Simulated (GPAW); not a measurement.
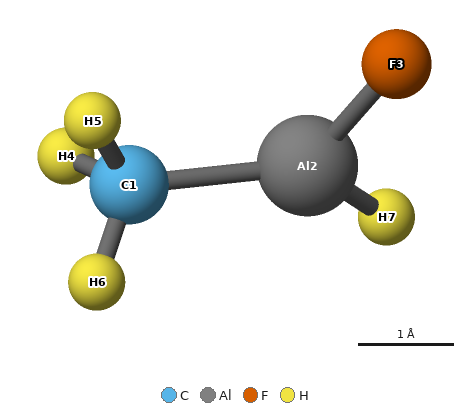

*The input geometry (ball-and-stick view, seen at a tilt; atoms are numbered from 1 in the order of the input). Sticks mark near contacts.*

Bond lengths as drawn: Al–C 1.92 Å, Al–F 1.67 Å, Al–H 1.45 Å and C–H 1.09 to 1.20 Å.

Geometry relaxation of CH4AlF (part 1 of 4)

CH4AlF, computed with PBE/dz(dzp), RKS, dispersion TS, scalar-relativistic datasets (GPAW 26.7.0).

The atoms were displaced at random from an optimised geometry. Figures and captions count atoms from 1; the log counts them from 0 in places.

The input (molecule.py)
```python
from ase.calculators.vdwcorrection import vdWTkatchenko09prl
from ase.io import write
from ase.io.zmatrix import parse_zmatrix
from ase.optimize import QuasiNewton
from gpaw import GPAW
from gpaw.analyse.hirshfeld import HirshfeldPartitioning
from gpaw.analyse.vdwradii import vdWradii
from gpaw.mpi import world
from gpaw.utilities.adjust_cell import adjust_cell

zmat = """
C
Al 1 r2
F 2 r3 1 a3
H 1 r4 2 a4 3 d4
H 1 r5 4 a5 2 d5
H 1 r6 5 a6 4 d6
H 2 r7 3 a7 1 d7
"""
values = dict(r2=1.917479, r3=1.671573, a3=121.54565, r4=1.198596, a4=112.05181, d4=118.08555, r5=1.143297, a5=104.14575, d5=123.14656, r6=1.093554, a6=109.59182, d6=-106.94065, r7=1.450893, a7=107.43912, d7=173.86237)
molecule = parse_zmatrix(zmat, defs=values)
adjust_cell(molecule, 4.5, h=0.22)

gpaw_calc = GPAW(mode="lcao",
                 h=0.22,
                 basis="dz(dzp)",
                 xc="PBE",
                 symmetry="off",
                 legacy_gpaw=True,
                 maxiter=100,
                 txt="-")
molecule.calc = vdWTkatchenko09prl(HirshfeldPartitioning(gpaw_calc), vdWradii(molecule.get_chemical_symbols(), "PBE", world=world))

opt = QuasiNewton(molecule, trajectory="molecule.traj")
converged = opt.run(fmax=0.03, steps=60)
print("Converged:", converged)
print(f"Final energy            {molecule.get_potential_energy():.5f} eV")
print(f"r(H4-C0) = {molecule.get_distance(4, 0):.4f} Ang")
print(f"r(H5-C0)                {molecule.get_distance(5, 0):.4f} Ang")
write("relaxed.xyz", molecule)
```

Run on 1 thread of Arm Neoverse V2, 24 GiB of memory available, shared host.

Launched with:
```bash
python molecule.py
```

What the program printed
```
___ ___ ___ _ _ _
 |   |   |_  | | | |
 | | | | | . | | | |
 |__ |  _|___|_____|  26.7.0
 |___|_|

units:  Angstrom and eV
cores:  1
OpenMP: False

Versions:
  Python: 3.12.14
  ASE:    3.29.0
  Numpy:  2.5.5
  Scipy:  1.18.1
  Libxc:  7.0.0

        _gpaw.cpython-312-aarch64-linux-gnu.so

Input parameters:
  basis: dz(dzp)
  h: 0.22
  maxiter: 100
  mode: lcao
  symmetry: off
  xc: PBE

System changes: positions, numbers, cell, pbc, initial_charges, initial_magmoms

Initialize ...

species:
  C:
    name:    Carbon
    Z:       6.0
    valence: 4
    core:    2
    charge:  0.0  # [|e|]
    file:    C.PBE.gz
    compensation charges:
      type: gauss
      rc: 0.20  # [Å]
      lmax: 2
    cutoffs:
      filter: 1.14  # [Å]
      core: 1.14  # [Å]
    projectors
    | kind |    occ | energy [eV] | rcut [Å] |
    |------|--------|-------------|----------|
    |   2s |  2.000 |     -13.751 |    0.635 |
    |   2p |  2.000 |      -5.284 |    0.635 |
    |    s |        |      13.461 |    0.635 |
    |    p |        |      21.927 |    0.635 |
    |    d |        |       0.000 |    0.635 |

    LCAO basis set for C:
      Name: dz(dzp)
      File: C.dzp.basis.gz
      Number of radial functions: 4
      Number of spherical harmonics: 8
        l=0, rc=5.5469 Bohr: 2s-sz confined orbital
        l=1, rc=6.6719 Bohr: 2p-sz confined orbital
        l=0, rc=3.0312 Bohr: 2s-dz split-valence wave
        l=1, rc=3.7500 Bohr: 2p-dz split-valence wave
      Number of RI-basis functions 0

  Al:
    name:    Aluminium
    Z:       13.0
    valence: 3
    core:    10
    charge:  0.0  # [|e|]
    file:    Al.PBE.gz
    compensation charges:
      type: gauss
      rc: 0.34  # [Å]
      lmax: 2
    cutoffs:
      filter: 1.91  # [Å]
      core: 2.36  # [Å]
    projectors
    | kind |    occ | energy [eV] | rcut [Å] |
    |------|--------|-------------|----------|
    |   3s |  2.000 |      -7.753 |    1.085 |
    |   3p |  1.000 |      -2.712 |    1.085 |
    |    s |        |      19.459 |    1.085 |
    |    p |        |      24.499 |    1.085 |
    |    d |        |       0.000 |    1.085 |

    LCAO basis set for Al:
      Name: dz(dzp)
      File: Al.dzp.basis.gz
      Number of radial functions: 4
      Number of spherical harmonics: 8
        l=0, rc=7.8750 Bohr: 3s-sz confined orbital
        l=1, rc=10.4219 Bohr: 3p-sz confined orbital
        l=0, rc=4.6094 Bohr: 3s-dz split-valence wave
        l=1, rc=6.2812 Bohr: 3p-dz split-valence wave
      Number of RI-basis functions 0

  F:
    name:    Fluorine
    Z:       9.0
    valence: 7
    core:    2
    charge:  0.0  # [|e|]
    file:    F.PBE.gz
    compensation charges:
      type: gauss
      rc: 0.20  # [Å]
      lmax: 2
    cutoffs:
      filter: 1.14  # [Å]
      core: 0.74  # [Å]
    projectors
    | kind |    occ | energy [eV] | rcut [Å] |
    |------|--------|-------------|----------|
    |   2s |  2.000 |     -29.898 |    0.635 |
    |   2p |  5.000 |     -11.110 |    0.635 |
    |    s |        |      -2.687 |    0.635 |
    |    p |        |      16.102 |    0.635 |
    |    d |        |       0.000 |    0.635 |

    LCAO basis set for F:
      Name: dz(dzp)
      File: F.dzp.basis.gz
      Number of radial functions: 4
      Number of spherical harmonics: 8
        l=0, rc=3.8594 Bohr: 2s-sz confined orbital
        l=1, rc=4.8750 Bohr: 2p-sz confined orbital
        l=0, rc=2.0156 Bohr: 2s-dz split-valence wave
        l=1, rc=2.6094 Bohr: 2p-dz split-valence wave
      Number of RI-basis functions 0

  H:
    name:    Hydrogen
    Z:       1.0
    valence: 1
    core:    0
    charge:  0.0  # [|e|]
    file:    H.PBE.gz
    compensation charges:
      type: gauss
      rc: 0.15  # [Å]
      lmax: 2
    cutoffs:
      filter: 0.85  # [Å]
      core: 0.53  # [Å]
    projectors
    | kind |    occ | energy [eV] | rcut [Å] |
    |------|--------|-------------|----------|
    |   1s |  1.000 |      -6.494 |    0.476 |
    |    s |        |      20.717 |    0.476 |
    |    p |        |       0.000 |    0.476 |

    LCAO basis set for H:
      Name: dz(dzp)
      File: H.dzp.basis.gz
      Number of radial functions: 2
      Number of spherical harmonics: 2
        l=0, rc=6.4219 Bohr: 1s-sz confined orbital
        l=0, rc=3.6094 Bohr: 1s-dz split-valence wave
      Number of RI-basis functions 0

Reference energy: -10395.092815  # eV

Spin-paired calculation

Convergence criteria:
 Maximum [total energy] change in last 3 cyles: 0.0005 eV / valence electron
 Maximum integral of absolute [dens]ity change: 0.0001 electrons / valence electron
 Maximum integral of absolute [eigenst]ate change: 4e-08 eV^2 / valence electron
 Maximum number of scf [iter]ations: 100
 (Square brackets indicate name in SCF output, whereas a 'c' in
 the SCF output indicates the quantity has converged.)

Symmetries present (total): 1

  ( 1  0  0)
  ( 0  1  0)
  ( 0  0  1)

1 k-point (Gamma)
1 k-point in the irreducible part of the Brillouin zone
       k-points in crystal coordinates                weights
   0:     0.00000000    0.00000000    0.00000000          1/1

Wave functions: LCAO
  Diagonalizer: Serial LAPACK
  Atomic Correction: dense with blas
  Data-type: float

Occupation numbers: # Zero width

Eigensolver
   LCAO using direct dense diagonalizer

Densities:
  Coarse grid: 60*56*52 grid
  Fine grid: 120*112*104 grid
  Total Charge: 0.000000

Density mixing:
  Method: separate
  Backend: msr1
  Linear mixing parameter: 0.05
  old densities: 10
  Width of damping distribution: 1.1
  Damping of long wavelength oscillations: 1  # (no daming)

Hamiltonian:
  XC and Coulomb potentials evaluated on a 120*112*104 grid
  Using the PBE Exchange-Correlation functional
  Interpolation: tri-quintic (5. degree polynomial)
  Poisson solver: FastPoissonSolver using
    Stencil: 6*3+1=19 point O(h^6) finite-difference Laplacian
    FFT axes: []
    FST axes: [np.int64(2), np.int64(1), np.int64(0)]

XC parameters: PBE with 2 nearest neighbor stencil

Memory estimate:
  Process memory now: 260.45 MiB
  Calculator: 88.56 MiB
    Density: 62.80 MiB
      Arrays: 33.67 MiB
      Localized functions: 3.89 MiB
      Mixer: 25.25 MiB
    Hamiltonian: 22.32 MiB
      Arrays: 22.02 MiB
      XC: 0.00 MiB
      Poisson: 0.00 MiB
      vbar: 0.30 MiB
    Wavefunctions: 3.44 MiB
      C [qnM]: 0.00 MiB
      S, T [2 x qmm]: 0.02 MiB
      P [aqMi]: 0.00 MiB
      BasisFunctions: 3.42 MiB
      Eigensolver: 0.00 MiB

Total number of cores used: 1

Number of atoms: 7
Number of atomic orbitals: 32
Number of bands in calculation: 15
Number of valence electrons: 18
Bands to converge: occupied

... initialized

Initializing position-dependent things.

Density initialized from atomic densities
         .-------------------------------.
        /|                               |
       / |                               |
      /  |                               |
     /   |                               |
    /    |                               |
   /     |                               |
  /      |                               |
 *       |                               |
 |       |                               |
 |       |      H H       F              |
 |       |        C    Al                |
 |       |              H                |
 |       |       H                       |
 |       .-------------------------------.
 |      /                               /
 |     /                               /
 |    /                               /
 |   /                               /
 |  /                               /
 | /                               /
 |/                               /
 *-------------------------------*

Atomic positions and initial magnetic moments

Positions:
   0 C      5.404451    5.993022    5.818469    ( 0.0000,  0.0000,  0.0000)
   1 Al     7.321930    5.993022    5.818469    ( 0.0000,  0.0000,  0.0000)
   2 F      8.196460    7.417576    5.818469    ( 0.0000,  0.0000,  0.0000)
   3 H      4.954445    5.470017    4.838372    ( 0.0000,  0.0000,  0.0000)
   4 H      4.947520    7.041012    5.810732    ( 0.0000,  0.0000,  0.0000)
   5 H      4.932669    5.393069    6.601628    ( 0.0000,  0.0000,  0.0000)
   6 H      8.267331    4.902424    5.670474    ( 0.0000,  0.0000,  0.0000)

Unit cell:
           periodic     x           y           z      points  spacing
  1. axis:    no    13.200000    0.000000    0.000000    60     0.2200
  2. axis:    no     0.000000   12.320000    0.000000    56     0.2200
  3. axis:    no     0.000000    0.000000   11.440000    52     0.2200

  Lengths:  13.200000  12.320000  11.440000
  Angles:   90.000000  90.000000  90.000000

Effective grid spacing dv^(1/3) = 0.2200

iter:   1 00:00:02   -31.775512        c
iter:   2 00:00:02   -31.168146        c -0.70
iter:   3 00:00:02   -28.892830        c -0.74
iter:   4 00:00:03   -28.823709        c -1.28
iter:   5 00:00:03   -28.815566        c -1.69
iter:   6 00:00:03   -28.814809c       c -2.31
iter:   7 00:00:04   -28.814785c       c -2.84
iter:   8 00:00:04   -28.814775c       c -3.34
iter:   9 00:00:05   -28.814775c       c -4.21c

Converged after 9 iterations.

Dipole moment: (-0.415487, -0.367200, 0.039960) |e|*Ang

Energy contributions relative to reference atoms: (reference = -10395.092815)

Kinetic:        +39.090793
Potential:      -38.997676
External:        +0.000000
XC:             -29.679692
Entropy (-ST):   +0.000000
Local:           +0.771800
SIC:             +0.000000
--------------------------
Free energy:    -28.814775
Extrapolated:   -28.814775

 Band  Eigenvalues  Occupancy
    0    -27.96384    2.00000
    1    -16.99421    2.00000
    2    -10.75820    2.00000
    3    -10.08054    2.00000
    4     -9.53136    2.00000
    5     -8.88001    2.00000
    6     -8.73521    2.00000
    7     -8.68228    2.00000
    8     -7.23817    2.00000
    9     -1.73238    0.00000
   10      0.39444    0.00000
   11      1.08471    0.00000
   12      2.73648    0.00000
   13      3.25345    0.00000
   14      3.42163    0.00000

Fermi level: -4.48527

Gap: 5.506 eV
Transition (v -> c):
  (s=0, k=0, n=8, [0.00, 0.00, 0.00]) -> (s=0, k=0, n=9, [0.00, 0.00, 0.00])
No difference between direct/indirect transitions

Forces in eV/Ang:
  0 C    -1.55820    0.18041   -2.21709
  1 Al   -1.63665    0.35149   -0.03170
  2 F     1.06592    1.56828    0.15809
  3 H     0.94097    0.84261    1.35909
  4 H     0.27332   -0.74420    0.15788
  5 H    -0.30286   -0.22304    0.80567
  6 H     1.54934   -2.25394   -0.17055

vdWTkatchenko09prl
vdW correction: -0.016863848077496527
Energy:         -28.831638529097305

Forces in eV/Ang:
  0 C    -1.57143    0.17907   -2.21678
  1 Al   -1.62746    0.35161   -0.03134
  2 F     1.06864    1.57264    0.15814
  3 H     0.94078    0.84197    1.35828
  4 H     0.27346   -0.74269    0.15787
  5 H    -0.30300   -0.22365    0.80616
  6 H     1.55087   -2.25735   -0.17094
                Step[ FC]     Time          Energy          fmax
BFGSLineSearch:    0[  0] 00:00:06      -28.831639       2.7441
System changes: positions

Initializing position-dependent things.

Density initialized from wave functions
         .-------------------------------.
        /|                               |
       / |                               |
      /  |                               |
     /   |                               |
    /    |                               |
   /     |                               |
  /      |                               |
 *       |                               |
 |       |                               |
 |       |      H H       F              |
 |       |        C   Al                 |
 |       |       H      H                |
 |       |                               |
 |       .-------------------------------.
 |      /                               /
 |     /                               /
 |    /                               /
 |   /                               /
 |  /                               /
 | /                               /
 |/                               /
 *-------------------------------*

Atomic positions and initial magnetic moments

Positions:
   0 C      5.289919    6.006074    5.656902    ( 0.0000,  0.0000,  0.0000)
   1 Al     7.203315    6.018649    5.816185    ( 0.0000,  0.0000,  0.0000)
   2 F      8.274347    7.532197    5.829995    ( 0.0000,  0.0000,  0.0000)
   3 H      5.023012    5.531383    4.937368    ( 0.0000,  0.0000,  0.0000)
   4 H      4.967451    6.986882    5.822238    ( 0.0000,  0.0000,  0.0000)
   5 H      4.910585    5.376769    6.660384    ( 0.0000,  0.0000,  0.0000)
   6 H      8.380364    4.737899    5.658015    ( 0.0000,  0.0000,  0.0000)

Unit cell:
           periodic     x           y           z      points  spacing
  1. axis:    no    13.200000    0.000000    0.000000    60     0.2200
  2. axis:    no     0.000000   12.320000    0.000000    56     0.2200
  3. axis:    no     0.000000    0.000000   11.440000    52     0.2200

  Lengths:  13.200000  12.320000  11.440000
  Angles:   90.000000  90.000000  90.000000

Effective grid spacing dv^(1/3) = 0.2200

iter:   1 00:00:06   -27.844976        c
iter:   2 00:00:06   -27.760569        c -1.21
iter:   3 00:00:07   -27.486063        c -1.27
iter:   4 00:00:07   -27.463797        c -1.75
iter:   5 00:00:07   -27.463073        c -2.20
iter:   6 00:00:08   -27.462987c       c -2.59
iter:   7 00:00:08   -27.462974c       c -3.43
iter:   8 00:00:09   -27.462974c       c -4.02c

Converged after 8 iterations.

Dipole moment: (-0.605050, -0.360797, 0.078519) |e|*Ang

Energy contributions relative to reference atoms: (reference = -10395.092815)

Kinetic:        +33.933046
Potential:      -33.167307
External:        +0.000000
XC:             -29.006578
Entropy (-ST):   +0.000000
Local:           +0.777865
SIC:             +0.000000
--------------------------
Free energy:    -27.462974
Extrapolated:   -27.462974

 Band  Eigenvalues  Occupancy
    0    -26.94920    2.00000
    1    -18.06910    2.00000
    2    -11.74383    2.00000
    3    -10.29814    2.00000
    4     -9.89694    2.00000
    5     -8.35603    2.00000
    6     -8.15047    2.00000
    7     -7.96576    2.00000
    8     -6.90616    2.00000
    9     -2.13150    0.00000
   10     -0.57050    0.00000
   11      0.73734    0.00000
   12      1.73321    0.00000
   13      3.03939    0.00000
   14      3.74198    0.00000

Fermi level: -4.51883

Gap: 4.775 eV
Transition (v -> c):
  (s=0, k=0, n=8, [0.00, 0.00, 0.00]) -> (s=0, k=0, n=9, [0.00, 0.00, 0.00])
No difference between direct/indirect transitions

Forces in eV/Ang:
  0 C     4.03485    2.92387   12.74368
  1 Al    3.23654    0.28782   -0.50605
  2 F    -1.52667   -0.95996    0.13453
  3 H    -4.24563   -6.21965  -10.28132
  4 H    -1.31603    2.19221   -0.14084
  5 H     0.69917    1.29958   -2.24307
  6 H    -1.05332    0.77755    0.27667

vdWTkatchenko09prl
vdW correction: -0.01754667246580081
Energy:         -27.48052031081159

Forces in eV/Ang:
  0 C     4.03368    2.92275   12.74355
  1 Al    3.24177    0.28804   -0.50626
  2 F    -1.52917   -0.95620    0.13481
  3 H    -4.24429   -6.21994  -10.28147
  4 H    -1.31461    2.19322   -0.14089
  5 H     0.69918    1.29895   -2.24261
  6 H    -1.05766    0.77460    0.27646
System changes: positions

Initializing position-dependent things.
```

Cost: the GPAW run behind this (7 atoms in its input) took 75 s of wall time on one thread of Arm Neoverse V2. The machine was shared with other jobs, which can slow a run.
